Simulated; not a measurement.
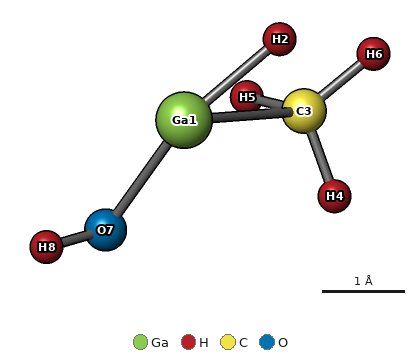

The structure as given in the input (ball-and-stick view, seen at a tilt; atoms are numbered from 1 in the order of the input). Sticks mark near contacts.

## Molecular dynamics of CH5GaO (part 1 of 3)

The run: molecular dynamics of CH5GaO. Method and program: RKS PBE/def2-SVP.

It belongs to a series of runs on one base structure; here: dynamics from the highest image of the converged band. Figures and captions count atoms from 1; the log counts them from 0 in places.

### The input
```yaml
crystal:
  periodic: [false, false, false]
  atoms:
    - { symbol: Ga, position_ang: [-0.203942, -0.150921, 0.755577] }
    - { symbol: H, position_ang: [0.929344, 0.143752, 1.752691] }
    - { symbol: C, position_ang: [1.96533, 0.047504, 0.18086] }
    - { symbol: H, position_ang: [2.120971, -0.93844, -0.307979] }
    - { symbol: H, position_ang: [1.886476, 0.861292, -0.572] }
    - { symbol: H, position_ang: [2.803884, 0.258352, 0.873203] }
    - { symbol: O, position_ang: [-0.786987, -0.473559, -0.918157] }
    - { symbol: H, position_ang: [-1.755276, -0.59478, -0.883494] }
basis:
  gaussian: { orbitals: def2-SVP }
hamiltonian:
  xc: pbe
md:
  timestep: 0.5
  n_steps: 200
  ensemble: nve
  temperature: 100.0
  initial_velocities: maxwell_boltzmann
  seed: 4300
```

Run as:
```bash
dft run input.yaml --threads 2 --pin off --max-ram 3072MiB --backend cpu --events-out ev --progress --plain --runs-dir out
```

### Output
```
Engine: dft, aarch64-unknown-linux-gnu
Functional definition: PBE
  parameter kappa = 0.804
  parameter beta = 0.06672455060314922
  exchange = pbe_x(kappa = kappa, mu = beta*pi^2/3)
  correlation = pbe_c(beta = beta)
946 factors; their error is unknown
mean field evaluation 1: about -55502.9800 eV, gradient 8.8e1 eV
mean field evaluation 2: about -55403.8293 eV, gradient 2.0e2 eV
mean field evaluation 4: about -55515.2819 eV, gradient 4.1e1 eV
mean field evaluation 8: about -55520.5320 eV, gradient 2.3e-1 eV
mean field evaluation 16: about -55520.4933 eV, gradient 9.5e-4 eV
mean field -55520.49330811 eV, -2040.3404959308 hartree, gradient 3.5e-5 eV, S^2 0.000000; 0 other end points of the search recorded, 0 dependent functions left out
the calculation of the forces begins
reference -55520.49334255 eV, -2040.3404971968 hartree; 25, 25 occupied and 60, 60 virtual orbitals, 946 factors
md step     0: t =     0.00 fs  T =   100.0 K  F+E_penalty+E_count = -55520.49330811 eV  E_kin = 0.077556 eV  conserved = -55520.41575211 eV  (28 SCF iters)
these checks for a lower state are left out or cut short: starts, cluster_reference, orbital_swaps, neighbouring_geometries, increment
946 factors; their error is unknown
mean field -55520.49230495 eV, -2040.3404590657 hartree, gradient 1.5e-5 eV, S^2 0.000000; 0 other end points of the search recorded, 0 dependent functions left out
the calculation of the forces begins
reference -55520.49233942 eV, -2040.3404603323 hartree; 25, 25 occupied and 60, 60 virtual orbitals, 946 factors
md step     1: t =     0.50 fs  T =    98.7 K  F+E_penalty+E_count = -55520.49230495 eV  E_kin = 0.076568 eV  conserved = -55520.41573669 eV  (31 SCF iters)
[... from here on the SCF iterations and repeated set-up lines of each step are left out, up to the last step ...]
md step     2: t =     1.00 fs  T =    95.2 K  F+E_penalty+E_count = -55520.48954199 eV  E_kin = 0.073847 eV  conserved = -55520.41569501 eV  (31 SCF iters)
md step     3: t =     1.50 fs  T =    90.3 K  F+E_penalty+E_count = -55520.48567374 eV  E_kin = 0.070033 eV  conserved = -55520.41564052 eV  (31 SCF iters)
md step     4: t =     2.00 fs  T =    85.1 K  F+E_penalty+E_count = -55520.48155609 eV  E_kin = 0.065966 eV  conserved = -55520.41559024 eV  (31 SCF iters)
md step     5: t =     2.50 fs  T =    80.5 K  F+E_penalty+E_count = -55520.47797968 eV  E_kin = 0.062421 eV  conserved = -55520.41555916 eV  (31 SCF iters)
md step     6: t =     3.00 fs  T =    77.2 K  F+E_penalty+E_count = -55520.47543498 eV  E_kin = 0.059880 eV  conserved = -55520.41555545 eV  (31 SCF iters)
md step     7: t =     3.50 fs  T =    75.3 K  F+E_penalty+E_count = -55520.47398407 eV  E_kin = 0.058406 eV  conserved = -55520.41557796 eV  (30 SCF iters)
md step     8: t =     4.00 fs  T =    74.3 K  F+E_penalty+E_count = -55520.47327788 eV  E_kin = 0.057661 eV  conserved = -55520.41561705 eV  (30 SCF iters)
md step     9: t =     4.50 fs  T =    73.6 K  F+E_penalty+E_count = -55520.47270733 eV  E_kin = 0.057049 eV  conserved = -55520.41565803 eV  (30 SCF iters)
md step    10: t =     5.00 fs  T =    72.1 K  F+E_penalty+E_count = -55520.47163424 eV  E_kin = 0.055948 eV  conserved = -55520.41568593 eV  (30 SCF iters)
md step    11: t =     5.50 fs  T =    69.5 K  F+E_penalty+E_count = -55520.46962512 eV  E_kin = 0.053934 eV  conserved = -55520.41569064 eV  (30 SCF iters)
md step    12: t =     6.00 fs  T =    65.7 K  F+E_penalty+E_count = -55520.46661135 eV  E_kin = 0.050942 eV  conserved = -55520.41566969 eV  (30 SCF iters)
md step    13: t =     6.50 fs  T =    61.0 K  F+E_penalty+E_count = -55520.46292668 eV  E_kin = 0.047297 eV  conserved = -55520.41562940 eV  (30 SCF iters)
md step    14: t =     7.00 fs  T =    56.2 K  F+E_penalty+E_count = -55520.45920701 eV  E_kin = 0.043624 eV  conserved = -55520.41558291 eV  (31 SCF iters)
md step    15: t =     7.50 fs  T =    52.4 K  F+E_penalty+E_count = -55520.45618245 eV  E_kin = 0.040636 eV  conserved = -55520.41554626 eV  (31 SCF iters)
md step    16: t =     8.00 fs  T =    50.1 K  F+E_penalty+E_count = -55520.45442668 eV  E_kin = 0.038894 eV  conserved = -55520.41553271 eV  (31 SCF iters)
md step    17: t =     8.50 fs  T =    49.8 K  F+E_penalty+E_count = -55520.45415084 eV  E_kin = 0.038603 eV  conserved = -55520.41554797 eV  (31 SCF iters)
md step    18: t =     9.00 fs  T =    51.0 K  F+E_penalty+E_count = -55520.45511732 eV  E_kin = 0.039530 eV  conserved = -55520.41558727 eV  (29 SCF iters)
md step    19: t =     9.50 fs  T =    53.0 K  F+E_penalty+E_count = -55520.45671054 eV  E_kin = 0.041073 eV  conserved = -55520.41563789 eV  (31 SCF iters)
md step    20: t =    10.00 fs  T =    54.7 K  F+E_penalty+E_count = -55520.45813687 eV  E_kin = 0.042454 eV  conserved = -55520.41568334 eV  (31 SCF iters)
md step    21: t =    10.50 fs  T =    55.4 K  F+E_penalty+E_count = -55520.45868200 eV  E_kin = 0.042973 eV  conserved = -55520.41570940 eV  (31 SCF iters)
md step    22: t =    11.00 fs  T =    54.4 K  F+E_penalty+E_count = -55520.45793387 eV  E_kin = 0.042225 eV  conserved = -55520.41570872 eV  (31 SCF iters)
md step    23: t =    11.50 fs  T =    51.9 K  F+E_penalty+E_count = -55520.45589894 eV  E_kin = 0.040216 eV  conserved = -55520.41568269 eV  (31 SCF iters)
md step    24: t =    12.00 fs  T =    48.1 K  F+E_penalty+E_count = -55520.45298151 eV  E_kin = 0.037341 eV  conserved = -55520.41564046 eV  (31 SCF iters)
md step    25: t =    12.50 fs  T =    44.2 K  F+E_penalty+E_count = -55520.44984140 eV  E_kin = 0.034246 eV  conserved = -55520.41559575 eV  (31 SCF iters)
md step    26: t =    13.00 fs  T =    40.8 K  F+E_penalty+E_count = -55520.44717994 eV  E_kin = 0.031618 eV  conserved = -55520.41556219 eV  (31 SCF iters)
md step    27: t =    13.50 fs  T =    38.6 K  F+E_penalty+E_count = -55520.44552399 eV  E_kin = 0.029974 eV  conserved = -55520.41554949 eV  (31 SCF iters)
md step    28: t =    14.00 fs  T =    38.1 K  F+E_penalty+E_count = -55520.44507261 eV  E_kin = 0.029512 eV  conserved = -55520.41556066 eV  (31 SCF iters)
md step    29: t =    14.50 fs  T =    38.8 K  F+E_penalty+E_count = -55520.44565062 eV  E_kin = 0.030060 eV  conserved = -55520.41559109 eV  (31 SCF iters)
md step    30: t =    15.00 fs  T =    40.2 K  F+E_penalty+E_count = -55520.44677980 eV  E_kin = 0.031149 eV  conserved = -55520.41563034 eV  (31 SCF iters)
md step    31: t =    15.50 fs  T =    41.5 K  F+E_penalty+E_count = -55520.44784263 eV  E_kin = 0.032177 eV  conserved = -55520.41566521 eV  (31 SCF iters)
md step    32: t =    16.00 fs  T =    42.0 K  F+E_penalty+E_count = -55520.44829063 eV  E_kin = 0.032607 eV  conserved = -55520.41568335 eV  (31 SCF iters)
md step    33: t =    16.50 fs  T =    41.5 K  F+E_penalty+E_count = -55520.44783908 eV  E_kin = 0.032162 eV  conserved = -55520.41567673 eV  (32 SCF iters)
md step    34: t =    17.00 fs  T =    39.9 K  F+E_penalty+E_count = -55520.44659342 eV  E_kin = 0.030949 eV  conserved = -55520.41564416 eV  (32 SCF iters)
md step    35: t =    17.50 fs  T =    38.0 K  F+E_penalty+E_count = -55520.44506672 eV  E_kin = 0.029474 eV  conserved = -55520.41559227 eV  (32 SCF iters)
md step    36: t =    18.00 fs  T =    36.8 K  F+E_penalty+E_count = -55520.44407467 eV  E_kin = 0.028541 eV  conserved = -55520.41553403 eV  (32 SCF iters)
md step    37: t =    18.50 fs  T =    37.5 K  F+E_penalty+E_count = -55520.44453199 eV  E_kin = 0.029047 eV  conserved = -55520.41548468 eV  (29 SCF iters)
md step    38: t =    19.00 fs  T =    40.9 K  F+E_penalty+E_count = -55520.44721438 eV  E_kin = 0.031758 eV  conserved = -55520.41545611 eV  (32 SCF iters)
md step    39: t =    19.50 fs  T =    47.9 K  F+E_penalty+E_count = -55520.45257310 eV  E_kin = 0.037121 eV  conserved = -55520.41545216 eV  (31 SCF iters)
md step    40: t =    20.00 fs  T =    58.3 K  F+E_penalty+E_count = -55520.46067664 eV  E_kin = 0.045211 eV  conserved = -55520.41546614 eV  (31 SCF iters)
md step    41: t =    20.50 fs  T =    72.0 K  F+E_penalty+E_count = -55520.47131193 eV  E_kin = 0.055828 eV  conserved = -55520.41548363 eV  (31 SCF iters)
md step    42: t =    21.00 fs  T =    88.6 K  F+E_penalty+E_count = -55520.48421251 eV  E_kin = 0.068726 eV  conserved = -55520.41548639 eV  (31 SCF iters)
md step    43: t =    21.50 fs  T =   108.2 K  F+E_penalty+E_count = -55520.49934378 eV  E_kin = 0.083886 eV  conserved = -55520.41545788 eV  (31 SCF iters)
md step    44: t =    22.00 fs  T =   131.2 K  F+E_penalty+E_count = -55520.51716035 eV  E_kin = 0.101772 eV  conserved = -55520.41538809 eV  (31 SCF iters)
md step    45: t =    22.50 fs  T =   159.2 K  F+E_penalty+E_count = -55520.53876858 eV  E_kin = 0.123495 eV  conserved = -55520.41527397 eV  (31 SCF iters)
md step    46: t =    23.00 fs  T =   194.5 K  F+E_penalty+E_count = -55520.56597254 eV  E_kin = 0.150852 eV  conserved = -55520.41512052 eV  (31 SCF iters)
md step    47: t =    23.50 fs  T =   240.2 K  F+E_penalty+E_count = -55520.60120894 eV  E_kin = 0.186273 eV  conserved = -55520.41493593 eV  (31 SCF iters)
md step    48: t =    24.00 fs  T =   300.0 K  F+E_penalty+E_count = -55520.64742321 eV  E_kin = 0.232694 eV  conserved = -55520.41472929 eV  (30 SCF iters)
md step    49: t =    24.50 fs  T =   378.3 K  F+E_penalty+E_count = -55520.70794016 eV  E_kin = 0.293432 eV  conserved = -55520.41450838 eV  (30 SCF iters)
md step    50: t =    25.00 fs  T =   479.8 K  F+E_penalty+E_count = -55520.78636607 eV  E_kin = 0.372083 eV  conserved = -55520.41428325 eV  (30 SCF iters)
md step    51: t =    25.50 fs  T =   609.1 K  F+E_penalty+E_count = -55520.88647570 eV  E_kin = 0.472395 eV  conserved = -55520.41408068 eV  (30 SCF iters)
md step    52: t =    26.00 fs  T =   770.9 K  F+E_penalty+E_count = -55521.01187434 eV  E_kin = 0.597896 eV  conserved = -55520.41397847 eV  (30 SCF iters)
md step    53: t =    26.50 fs  T =   968.1 K  F+E_penalty+E_count = -55521.16495143 eV  E_kin = 0.750786 eV  conserved = -55520.41416578 eV  (30 SCF iters)
md step    54: t =    27.00 fs  T =  1198.2 K  F+E_penalty+E_count = -55521.34427821 eV  E_kin = 0.929255 eV  conserved = -55520.41502351 eV  (30 SCF iters)
md step    55: t =    27.50 fs  T =  1446.9 K  F+E_penalty+E_count = -55521.53936593 eV  E_kin = 1.122185 eV  conserved = -55520.41718079 eV  (30 SCF iters)
md step    56: t =    28.00 fs  T =  1677.5 K  F+E_penalty+E_count = -55521.72233895 eV  E_kin = 1.300994 eV  conserved = -55520.42134481 eV  (28 SCF iters)
md step    57: t =    28.50 fs  T =  1820.9 K  F+E_penalty+E_count = -55521.83971954 eV  E_kin = 1.412229 eV  conserved = -55520.42749065 eV  (29 SCF iters)
md step    58: t =    29.00 fs  T =  1784.9 K  F+E_penalty+E_count = -55521.81723476 eV  E_kin = 1.384300 eV  conserved = -55520.43293477 eV  (28 SCF iters)
md step    59: t =    29.50 fs  T =  1513.9 K  F+E_penalty+E_count = -55521.60483593 eV  E_kin = 1.174157 eV  conserved = -55520.43067892 eV  (27 SCF iters)
md step    60: t =    30.00 fs  T =  1108.9 K  F+E_penalty+E_count = -55521.27540008 eV  E_kin = 0.859991 eV  conserved = -55520.41540882 eV  (27 SCF iters)
md step    61: t =    30.50 fs  T =   871.0 K  F+E_penalty+E_count = -55521.07536366 eV  E_kin = 0.675489 eV  conserved = -55520.39987454 eV  (27 SCF iters)
md step    62: t =    31.00 fs  T =  1060.2 K  F+E_penalty+E_count = -55521.22778090 eV  E_kin = 0.822263 eV  conserved = -55520.40551770 eV  (27 SCF iters)
md step    63: t =    31.50 fs  T =  1584.8 K  F+E_penalty+E_count = -55521.65314363 eV  E_kin = 1.229143 eV  conserved = -55520.42400034 eV  (27 SCF iters)
md step    64: t =    32.00 fs  T =  2116.3 K  F+E_penalty+E_count = -55522.07488593 eV  E_kin = 1.641282 eV  conserved = -55520.43360441 eV  (27 SCF iters)
md step    65: t =    32.50 fs  T =  2431.7 K  F+E_penalty+E_count = -55522.31771036 eV  E_kin = 1.885931 eV  conserved = -55520.43177891 eV  (27 SCF iters)
md step    66: t =    33.00 fs  T =  2510.5 K  F+E_penalty+E_count = -55522.37304698 eV  E_kin = 1.947046 eV  conserved = -55520.42600050 eV  (27 SCF iters)
md step    67: t =    33.50 fs  T =  2430.2 K  F+E_penalty+E_count = -55522.30574634 eV  E_kin = 1.884756 eV  conserved = -55520.42099016 eV  (29 SCF iters)
md step    68: t =    34.00 fs  T =  2273.9 K  F+E_penalty+E_count = -55522.18133450 eV  E_kin = 1.763528 eV  conserved = -55520.41780647 eV  (29 SCF iters)
md step    69: t =    34.50 fs  T =  2099.2 K  F+E_penalty+E_count = -55522.04412789 eV  E_kin = 1.628056 eV  conserved = -55520.41607196 eV  (30 SCF iters)
md step    70: t =    35.00 fs  T =  1939.3 K  F+E_penalty+E_count = -55521.91922180 eV  E_kin = 1.504014 eV  conserved = -55520.41520827 eV  (30 SCF iters)
md step    71: t =    35.50 fs  T =  1811.3 K  F+E_penalty+E_count = -55521.81952159 eV  E_kin = 1.404733 eV  conserved = -55520.41478847 eV  (30 SCF iters)
md step    72: t =    36.00 fs  T =  1723.9 K  F+E_penalty+E_count = -55521.75151670 eV  E_kin = 1.336955 eV  conserved = -55520.41456184 eV  (30 SCF iters)
md step    73: t =    36.50 fs  T =  1681.9 K  F+E_penalty+E_count = -55521.71883081 eV  E_kin = 1.304423 eV  conserved = -55520.41440775 eV  (30 SCF iters)
md step    74: t =    37.00 fs  T =  1688.7 K  F+E_penalty+E_count = -55521.72397694 eV  E_kin = 1.309689 eV  conserved = -55520.41428803 eV  (31 SCF iters)
md step    75: t =    37.50 fs  T =  1746.7 K  F+E_penalty+E_count = -55521.76892153 eV  E_kin = 1.354708 eV  conserved = -55520.41421351 eV  (31 SCF iters)
md step    76: t =    38.00 fs  T =  1857.6 K  F+E_penalty+E_count = -55521.85492726 eV  E_kin = 1.440702 eV  conserved = -55520.41422541 eV  (29 SCF iters)
md step    77: t =    38.50 fs  T =  2021.2 K  F+E_penalty+E_count = -55521.98192855 eV  E_kin = 1.567528 eV  conserved = -55520.41440031 eV  (30 SCF iters)
md step    78: t =    39.00 fs  T =  2233.9 K  F+E_penalty+E_count = -55522.14739481 eV  E_kin = 1.732517 eV  conserved = -55520.41487776 eV  (30 SCF iters)
md step    79: t =    39.50 fs  T =  2486.5 K  F+E_penalty+E_count = -55522.34430856 eV  E_kin = 1.928396 eV  conserved = -55520.41591296 eV  (30 SCF iters)
md step    80: t =    40.00 fs  T =  2758.8 K  F+E_penalty+E_count = -55522.55758495 eV  E_kin = 2.139648 eV  conserved = -55520.41793659 eV  (29 SCF iters)
md step    81: t =    40.50 fs  T =  3013.1 K  F+E_penalty+E_count = -55522.75833811 eV  E_kin = 2.336811 eV  conserved = -55520.42152747 eV  (29 SCF iters)
md step    82: t =    41.00 fs  T =  3184.9 K  F+E_penalty+E_count = -55522.89708193 eV  E_kin = 2.470098 eV  conserved = -55520.42698366 eV  (27 SCF iters)
md step    83: t =    41.50 fs  T =  3185.5 K  F+E_penalty+E_count = -55522.90339705 eV  E_kin = 2.470527 eV  conserved = -55520.43287016 eV  (28 SCF iters)
md step    84: t =    42.00 fs  T =  2940.0 K  F+E_penalty+E_count = -55522.71380657 eV  E_kin = 2.280150 eV  conserved = -55520.43365706 eV  (27 SCF iters)
md step    85: t =    42.50 fs  T =  2492.6 K  F+E_penalty+E_count = -55522.35492589 eV  E_kin = 1.933175 eV  conserved = -55520.42175072 eV  (27 SCF iters)
md step    86: t =    43.00 fs  T =  2102.8 K  F+E_penalty+E_count = -55522.03348851 eV  E_kin = 1.630811 eV  conserved = -55520.40267721 eV  (28 SCF iters)
md step    87: t =    43.50 fs  T =  2099.4 K  F+E_penalty+E_count = -55522.02878226 eV  E_kin = 1.628220 eV  conserved = -55520.40056199 eV  (27 SCF iters)
md step    88: t =    44.00 fs  T =  2514.8 K  F+E_penalty+E_count = -55522.36939136 eV  E_kin = 1.950350 eV  conserved = -55520.41904143 eV  (27 SCF iters)
md step    89: t =    44.50 fs  T =  3036.3 K  F+E_penalty+E_count = -55522.78870577 eV  E_kin = 2.354855 eV  conserved = -55520.43385043 eV  (27 SCF iters)
md step    90: t =    45.00 fs  T =  3363.8 K  F+E_penalty+E_count = -55523.04374149 eV  E_kin = 2.608828 eV  conserved = -55520.43491300 eV  (27 SCF iters)
md step    91: t =    45.50 fs  T =  3419.0 K  F+E_penalty+E_count = -55523.08072138 eV  E_kin = 2.651667 eV  conserved = -55520.42905404 eV  (27 SCF iters)
md step    92: t =    46.00 fs  T =  3272.6 K  F+E_penalty+E_count = -55522.96095659 eV  E_kin = 2.538065 eV  conserved = -55520.42289146 eV  (27 SCF iters)
```

Cost: the PBE/def2-SVP dynamics run behind this (8 atoms in its input) took 4 min on 2 threads of Arm Neoverse V1, with a peak memory of 0.12 GiB. The host was shared, and the program was a development build.
